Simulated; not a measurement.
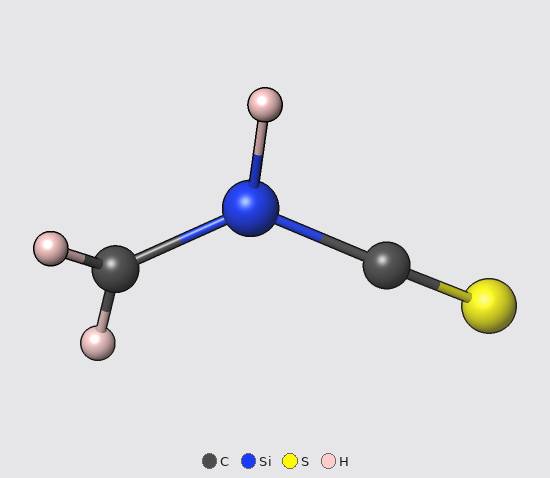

The picture comes from a calculation with the program.

Every bond is drawn as one stick, whatever its order.

State: charge −1, singlet.

What does the picture show?

It has 7 atoms: 2 carbon, 3 hydrogen, 1 sulfur and 1 silicon (C₂H₃SSi⁻). SMILES: `[CH2-][SiH]=C=S`. It has no ring. Among its groups: Si–H bond. The point group is C1. Coordination, clear cases only: 1 C trigonal planar; 1 C bent.

Timing: the PBE0-D4/def2-TZVPD relaxation behind this (7 atoms in its input) took 73 s on 2 threads of Arm Neoverse V1. The host was shared, and the program was a development build.
